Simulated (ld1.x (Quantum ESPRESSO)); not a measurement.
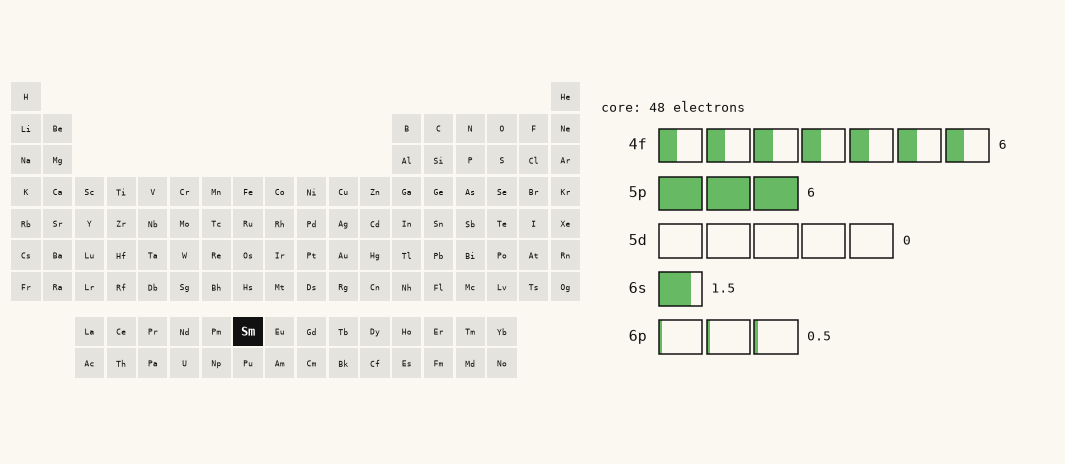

**Figure 1.** Left, the place of samarium in the periodic table; right, the valence shells of the reference configuration: a box for each of the 2l + 1 orbitals, shaded by the share of the shell that is filled, with the electron count at the right.

Pseudopotential generation, with input and output: Sm

Samarium (Sm, Z = 62), core [Kr] 4d10 5s2, reference valence 4f6 5p6 5d0 6s1.5 6p0.5, valence charge 14. Level asked for: TM potential, BP86, fully relativistic, made with ld1.x (Quantum ESPRESSO) 7.5.

**Input file**
```
 &input
   title='Sm', zed=62., rel=2, dft='BP', iswitch=3,
   config='[Xe] 4f6 5d0 6s1.5 6p0.5', rel_dist='average',
   nld=7, rlderiv=4.20, eminld=-4.0, emaxld=5.0, deld=0.02
 /
 &inputp
   pseudotype=2, tm=.true., lloc=0,
   nlcc=.false.,
   file_pseudopw='Sm.UPF', file_wfcaegen='ae.wfc', file_wfcncgen='nc.wfc', file_beta='beta', file_chi='chi'
 /
4
5P  2  1   6.00   0.00  1.80  1.80  0.0
5D  3  2   0.00   0.00  3.85  3.85  0.0
4F  4  3   6.00   0.00  1.30  1.30  0.0
6S  1  0   1.50   0.00  3.20  3.20  0.0
 &test
   configts(1)='4f6 5p6 5d0 6s1.5 6p0.5'
 /
```

Hardware: 1 CPU thread, shared host.

Command:
```bash
ld1.x < Sm.in > Sm.out
```

**Log**
```
     Program LD1 v.7.5
 classical turning point too close to mesh           4           3           3
 classical turning point too close to mesh           4           3          -4
 classical turning point too close to mesh           5           2          -3
     --------------------------- All-electron run ----------------------------

     Sm
     dirac relativistic calculation

     atomic number is 62.00
     dft =BP   lsd =0 sic =0 latt =0  beta=0.20 tr2=1.0E-14
     Exchange-correlation= BP
                           (   1   1   1   1   0   0   0)
     mesh =1259 r(mesh) =  99.27220 a.u. xmin = -7.00 dx = 0.01250
     1 Ry =  13.60569312 eV, c = 137.03599908

     n l j   nl                  e(Ry)          e(Ha)          e(eV)
     Spin orbit split results
     1 0 0.5 1S 1( 2.00)     -3428.1020     -1714.0510    -46641.7035
     2 0 0.5 2S 1( 2.00)      -559.9452      -279.9726     -7618.4422
     2 1 0.5 2P 1( 2.00)      -530.7345      -265.3673     -7221.0108
     2 1 1.5 2P 1( 4.00)      -486.4062      -243.2031     -6617.8937
     3 0 0.5 3S 1( 2.00)      -122.7258       -61.3629     -1669.7698
     3 1 0.5 3P 1( 2.00)      -110.1593       -55.0796     -1498.7933
     3 1 1.5 3P 1( 4.00)      -101.1842       -50.5921     -1376.6818
     4 0 0.5 4S 1( 2.00)       -24.4259       -12.2130      -332.3316
     4 1 0.5 4P 1( 2.00)       -19.6090        -9.8045      -266.7942
     4 1 1.5 4P 1( 4.00)       -17.6382        -8.8191      -239.9804
     3 2 1.5 3D 1( 4.00)       -79.3968       -39.6984     -1080.2491
     3 2 2.5 3D 1( 6.00)       -77.4480       -38.7240     -1053.7335
     5 0 0.5 5S 1( 2.00)        -3.2320        -1.6160       -43.9734
     5 1 0.5 5P 1( 2.00)        -1.9446        -0.9723       -26.4578
     5 1 1.5 5P 1( 4.00)        -1.6849        -0.8425       -22.9244
     4 2 1.5 4D 1( 4.00)        -9.7154        -4.8577      -132.1848
     4 2 2.5 4D 1( 6.00)        -9.3635        -4.6817      -127.3964
     4 3 2.5 4F 1( 2.57)        -0.2593        -0.1297        -3.5282
     4 3 3.5 4F 1( 3.43)        -0.2196        -0.1098        -2.9874
     5 2 1.5 5D 1( 0.00)        -0.1779        -0.0890        -2.4211
     5 2 2.5 5D 1( 0.00)        -0.1641        -0.0820        -2.2321
     6 0 0.5 6S 1( 1.50)        -0.3007        -0.1504        -4.0914
     6 1 0.5 6P 1( 0.17)        -0.1285        -0.0643        -1.7488
     6 1 1.5 6P 1( 0.33)        -0.1137        -0.0568        -1.5469
     Averaged results
     1 0     1S 1( 2.00)     -3428.1020     -1714.0510    -46641.7035
     2 0     2S 1( 2.00)      -559.9452      -279.9726     -7618.4422
     2 1     2P 1( 6.00)      -501.1823      -250.5912     -6818.9327
     3 0     3S 1( 2.00)      -122.7258       -61.3629     -1669.7698
     3 1     3P 1( 6.00)      -104.1759       -52.0880     -1417.3856
     4 0     4S 1( 2.00)       -24.4259       -12.2130      -332.3316
     4 1     4P 1( 6.00)       -18.2952        -9.1476      -248.9183
     3 2     3D 1(10.00)       -78.2275       -39.1138     -1064.3397
     5 0     5S 1( 2.00)        -3.2320        -1.6160       -43.9734
     5 1     5P 1( 6.00)        -1.7715        -0.8857       -24.1022
     4 2     4D 1(10.00)        -9.5042        -4.7521      -129.3118
     4 3     4F 1( 6.00)        -0.2366        -0.1183        -3.2191
     5 2     5D 1( 0.00)        -0.1696        -0.0848        -2.3077
     6 0     6S 1( 1.50)        -0.3007        -0.1504        -4.0914
     6 1     6P 1( 0.50)        -0.1186        -0.0593        -1.6142

     final scf error:  7.7E-15 reached in  32 iterations

     Etot =  -20872.011009 Ry,  -10436.005505 Ha, -283978.176651 eV

     Ekin =   22634.243577 Ry,   11317.121788 Ha,  307954.572175 eV
     Encl =  -51138.798112 Ry,  -25569.399056 Ha, -695778.793793 eV
     Eh   =    8108.360815 Ry,    4054.180408 Ha,  110319.868985 eV
     Exc  =    -475.817289 Ry,    -237.908645 Ha,   -6473.824019 eV

     normalization and overlap integrals

     s(1S/1S) =  1.000000  <r> =   0.0227  <r2> =    0.0007  r(max) =   0.0144
     s(2S/2S) =  1.000000  <r> =   0.0965  <r2> =    0.0110  r(max) =   0.0819
     s(2P/2P) =  1.000000  <r> =   0.0807  <r2> =    0.0080  r(max) =   0.0630
     s(2P/2P) =  1.000000  <r> =   0.0873  <r2> =    0.0093  r(max) =   0.0679
     s(3S/3S) =  1.000000  <r> =   0.2545  <r2> =    0.0742  r(max) =   0.2341
     s(3P/3P) =  1.000000  <r> =   0.2442  <r2> =    0.0693  r(max) =   0.2199
     s(3P/3P) =  1.000000  <r> =   0.2569  <r2> =    0.0765  r(max) =   0.2341
     s(4S/4S) =  1.000000  <r> =   0.5790  <r2> =    0.3786  r(max) =   0.5408
     s(4P/4P) =  1.000000  <r> =   0.5932  <r2> =    0.4006  r(max) =   0.5476
     s(4P/4P) =  1.000000  <r> =   0.6222  <r2> =    0.4404  r(max) =   0.5686
     s(3D/3D) =  1.000000  <r> =   0.2286  <r2> =    0.0616  r(max) =   0.1869
     s(3D/3D) =  1.000000  <r> =   0.2326  <r2> =    0.0636  r(max) =   0.1893
     s(5S/5S) =  1.000000  <r> =   1.4101  <r2> =    2.2390  r(max) =   1.2654
     s(5P/5P) =  1.000000  <r> =   1.5944  <r2> =    2.8921  r(max) =   1.3811
     s(5P/5P) =  1.000000  <r> =   1.6919  <r2> =    3.2602  r(max) =   1.4519
     s(4D/4D) =  1.000000  <r> =   0.6648  <r2> =    0.5132  r(max) =   0.5830
     s(4D/4D) =  1.000000  <r> =   0.6752  <r2> =    0.5293  r(max) =   0.5903
     s(4F/4F) =  1.000000  <r> =   1.0048  <r2> =    1.4144  r(max) =   0.6129
     s(4F/4F) =  1.000000  <r> =   1.0267  <r2> =    1.4943  r(max) =   0.6129
     s(5D/5D) =  1.000000  <r> =   3.1485  <r2> =   12.3587  r(max) =   2.1391
     s(5D/5D) =  1.000000  <r> =   3.2635  <r2> =   13.3000  r(max) =   2.1932
     s(6S/6S) =  1.000000  <r> =   4.2503  <r2> =   20.5157  r(max) =   3.6160
     s(6P/6P) =  1.000000  <r> =   5.6350  <r2> =   36.3195  r(max) =   4.7014
     s(6P/6P) =  1.000000  <r> =   5.9502  <r2> =   40.4515  r(max) =   5.0046

     ------------------------ End of All-electron run ------------------------

     --------------------- Generating NC pseudopotential ---------------------

      Generating local pot.: lloc=0, matching radius rcloc =   3.2000

     Fully relativistic calculation: |psi|^2

     Wfc 5P LC norm =  0.99981239 SC norm =  0.00018760 missing  0.00000000

     Wfc 5P LC norm =  0.99983258 SC norm =  0.00016740 missing  0.00000002

     Wfc 5D LC norm =  0.99994783 SC norm =  0.00005216 missing  0.00000001

     Wfc 5D LC norm =  0.99995138 SC norm =  0.00004717 missing  0.00000145

     Wfc 4F LC norm =  0.99956266 SC norm =  0.00043734 missing  0.00000000

     Wfc 4F LC norm =  0.99957261 SC norm =  0.00042734 missing  0.00000005

      Wfc   5P  rcut= 1.818  Using Troullier-Martins method

      Wfc   5P  rcut= 1.818  Using Troullier-Martins method

      Wfc   5D  rcut= 3.849  Using Troullier-Martins method

      Wfc   5D  rcut= 3.849  Using Troullier-Martins method

      Wfc   4F  rcut= 1.314  Using Troullier-Martins method

      Wfc   4F  rcut= 1.314  Using Troullier-Martins method

     ------------------- End of pseudopotential generation -------------------

 classical turning point too close to mesh           4           3           3
 classical turning point too close to mesh           4           3          -4
 classical turning point too close to mesh           5           2          -3
     --------------------------- All-electron run ----------------------------

     Sm
     dirac relativistic calculation

     atomic number is 62.00
     dft =BP   lsd =0 sic =0 latt =0  beta=0.20 tr2=1.0E-14
     Exchange-correlation= BP
                           (   1   1   1   1   0   0   0)
     mesh =1259 r(mesh) =  99.27220 a.u. xmin = -7.00 dx = 0.01250
     1 Ry =  13.60569312 eV, c = 137.03599908

     n l j   nl                  e(Ry)          e(Ha)          e(eV)
     Spin orbit split results
     1 0 0.5 1S 1( 2.00)     -3428.1020     -1714.0510    -46641.7035
     2 0 0.5 2S 1( 2.00)      -559.9452      -279.9726     -7618.4422
     2 1 0.5 2P 1( 2.00)      -530.7345      -265.3673     -7221.0108
     2 1 1.5 2P 1( 4.00)      -486.4062      -243.2031     -6617.8937
     3 0 0.5 3S 1( 2.00)      -122.7258       -61.3629     -1669.7698
     3 1 0.5 3P 1( 2.00)      -110.1593       -55.0796     -1498.7933
     3 1 1.5 3P 1( 4.00)      -101.1842       -50.5921     -1376.6818
     4 0 0.5 4S 1( 2.00)       -24.4259       -12.2130      -332.3316
     4 1 0.5 4P 1( 2.00)       -19.6090        -9.8045      -266.7942
     4 1 1.5 4P 1( 4.00)       -17.6382        -8.8191      -239.9804
     3 2 1.5 3D 1( 4.00)       -79.3968       -39.6984     -1080.2491
     3 2 2.5 3D 1( 6.00)       -77.4480       -38.7240     -1053.7335
     5 0 0.5 5S 1( 2.00)        -3.2320        -1.6160       -43.9734
     5 1 0.5 5P 1( 2.00)        -1.9446        -0.9723       -26.4578
     5 1 1.5 5P 1( 4.00)        -1.6849        -0.8425       -22.9244
     4 2 1.5 4D 1( 4.00)        -9.7154        -4.8577      -132.1848
     4 2 2.5 4D 1( 6.00)        -9.3635        -4.6817      -127.3964
     4 3 2.5 4F 1( 2.57)        -0.2593        -0.1297        -3.5282
     4 3 3.5 4F 1( 3.43)        -0.2196        -0.1098        -2.9874
     5 2 1.5 5D 1( 0.00)        -0.1779        -0.0890        -2.4211
     5 2 2.5 5D 1( 0.00)        -0.1641        -0.0820        -2.2321
     6 0 0.5 6S 1( 1.50)        -0.3007        -0.1504        -4.0914
     6 1 0.5 6P 1( 0.17)        -0.1285        -0.0643        -1.7488
     6 1 1.5 6P 1( 0.33)        -0.1137        -0.0568        -1.5469
     Averaged results
     1 0     1S 1( 2.00)     -3428.1020     -1714.0510    -46641.7035
     2 0     2S 1( 2.00)      -559.9452      -279.9726     -7618.4422
     2 1     2P 1( 6.00)      -501.1823      -250.5912     -6818.9327
     3 0     3S 1( 2.00)      -122.7258       -61.3629     -1669.7698
     3 1     3P 1( 6.00)      -104.1759       -52.0880     -1417.3856
     4 0     4S 1( 2.00)       -24.4259       -12.2130      -332.3316
     4 1     4P 1( 6.00)       -18.2952        -9.1476      -248.9183
     3 2     3D 1(10.00)       -78.2275       -39.1138     -1064.3397
     5 0     5S 1( 2.00)        -3.2320        -1.6160       -43.9734
     5 1     5P 1( 6.00)        -1.7715        -0.8857       -24.1022
     4 2     4D 1(10.00)        -9.5042        -4.7521      -129.3118
     4 3     4F 1( 6.00)        -0.2366        -0.1183        -3.2191
     5 2     5D 1( 0.00)        -0.1696        -0.0848        -2.3077
     6 0     6S 1( 1.50)        -0.3007        -0.1504        -4.0914
     6 1     6P 1( 0.50)        -0.1186        -0.0593        -1.6142

     final scf error:  7.7E-15 reached in  32 iterations

     Etot =  -20872.011009 Ry,  -10436.005505 Ha, -283978.176651 eV

     Ekin =   22634.243577 Ry,   11317.121788 Ha,  307954.572175 eV
     Encl =  -51138.798112 Ry,  -25569.399056 Ha, -695778.793793 eV
     Eh   =    8108.360815 Ry,    4054.180408 Ha,  110319.868985 eV
     Exc  =    -475.817289 Ry,    -237.908645 Ha,   -6473.824019 eV

     normalization and overlap integrals

     s(1S/1S) =  1.000000  <r> =   0.0227  <r2> =    0.0007  r(max) =   0.0144
     s(2S/2S) =  1.000000  <r> =   0.0965  <r2> =    0.0110  r(max) =   0.0819
     s(2P/2P) =  1.000000  <r> =   0.0807  <r2> =    0.0080  r(max) =   0.0630
     s(2P/2P) =  1.000000  <r> =   0.0873  <r2> =    0.0093  r(max) =   0.0679
     s(3S/3S) =  1.000000  <r> =   0.2545  <r2> =    0.0742  r(max) =   0.2341
     s(3P/3P) =  1.000000  <r> =   0.2442  <r2> =    0.0693  r(max) =   0.2199
     s(3P/3P) =  1.000000  <r> =   0.2569  <r2> =    0.0765  r(max) =   0.2341
     s(4S/4S) =  1.000000  <r> =   0.5790  <r2> =    0.3786  r(max) =   0.5408
     s(4P/4P) =  1.000000  <r> =   0.5932  <r2> =    0.4006  r(max) =   0.5476
     s(4P/4P) =  1.000000  <r> =   0.6222  <r2> =    0.4404  r(max) =   0.5686
     s(3D/3D) =  1.000000  <r> =   0.2286  <r2> =    0.0616  r(max) =   0.1869
     s(3D/3D) =  1.000000  <r> =   0.2326  <r2> =    0.0636  r(max) =   0.1893
     s(5S/5S) =  1.000000  <r> =   1.4101  <r2> =    2.2390  r(max) =   1.2654
     s(5P/5P) =  1.000000  <r> =   1.5944  <r2> =    2.8921  r(max) =   1.3811
     s(5P/5P) =  1.000000  <r> =   1.6919  <r2> =    3.2602  r(max) =   1.4519
     s(4D/4D) =  1.000000  <r> =   0.6648  <r2> =    0.5132  r(max) =   0.5830
     s(4D/4D) =  1.000000  <r> =   0.6752  <r2> =    0.5293  r(max) =   0.5903
     s(4F/4F) =  1.000000  <r> =   1.0048  <r2> =    1.4144  r(max) =   0.6129
     s(4F/4F) =  1.000000  <r> =   1.0267  <r2> =    1.4943  r(max) =   0.6129
     s(5D/5D) =  1.000000  <r> =   3.1485  <r2> =   12.3587  r(max) =   2.1391
     s(5D/5D) =  1.000000  <r> =   3.2635  <r2> =   13.3000  r(max) =   2.1932
     s(6S/6S) =  1.000000  <r> =   4.2503  <r2> =   20.5157  r(max) =   3.6160
     s(6P/6P) =  1.000000  <r> =   5.6350  <r2> =   36.3195  r(max) =   4.7014
     s(6P/6P) =  1.000000  <r> =   5.9502  <r2> =   40.4515  r(max) =   5.0046

     ------------------------ End of All-electron run ------------------------

     Computing logarithmic derivative in   4.17509

       Warning: n=4, l=3 expected 0 nodes, found 1
       Setting wfc to zero for this iteration
       (This warning will only be printed once per wavefunction)

     Message from routine run_pseudo:
     Warning: convergence not achieved
     Computing logarithmic derivative in   4.17509
     Computing the partial wave expansion
       no projector for channel:   0
     R is outside the sphere for l=    1 j= 0.50
     R is outside the sphere for l=    1 j= 1.50
     R is outside the sphere for l=    2 j= 1.50
     R is outside the sphere for l=    2 j= 2.50
     R is outside the sphere for l=    3 j= 2.50
     R is outside the sphere for l=    3 j= 3.50

     ---------------------- Testing the pseudopotential ----------------------

     Sm
     dirac relativistic calculation

     atomic number is 62.00   valence charge is 14.00
     dft =BP   lsd =0 sic =0 latt =0  beta=0.20 tr2=1.0E-14
     mesh =1259 r(mesh) =  99.27220 xmin = -7.00 dx = 0.01250

     n l  j  nl             e AE (Ry)       e PS (Ry)    De AE-PS (Ry)
     4 3 2.5 4F   1( 2.57)       -0.25932       -0.25926       -0.00005
     4 3 3.5 4F   1( 3.43)       -0.21957       -0.21958        0.00001
     2 1 0.5 5P   1( 2.00)       -1.94461       -1.94461        0.00000
     2 1 1.5 5P   1( 4.00)       -1.68492       -1.68493        0.00002
     3 2 1.5 5D   1( 0.00)       -0.17795       -0.17795       -0.00000
     3 2 2.5 5D   1( 0.00)       -0.16405       -0.16405        0.00000
     1 0 0.5 6S   1( 1.50)       -0.30072       -0.30072        0.00000
     3 1 0.5 6P   1( 0.17)       -0.12854       -0.10361       -0.02492  !
     3 1 1.5 6P   1( 0.33)       -0.11369       -0.09589       -0.01780  !

     eps = 2.2E-09  iter =201

     Etot =  -20872.011009 Ry,  -10436.005505 Ha, -283978.176651 eV
     Etotps =  -117.449331 Ry,     -58.724665 Ha,   -1597.979553 eV

     Ekin =     160.280722 Ry,      80.140361 Ha,    2180.730323 eV
     Encl =    -190.162221 Ry,     -95.081110 Ha,   -2587.288821 eV
     Ehrt =     109.396870 Ry,      54.698435 Ha,    1488.420240 eV
     Ecxc =     -15.235687 Ry,      -7.617844 Ha,    -207.292087 eV
     Epseu=    -181.729015 Ry,     -90.864507 Ha,   -2472.549208 eV

     ---------------------- End of pseudopotential test ----------------------
```

**Outcome**

| quantity | value |
| --- | --- |
| outcome | not converged |
| wall time | 1.1 s |

**What went wrong**

The pseudo-atom did not reach self-consistency.
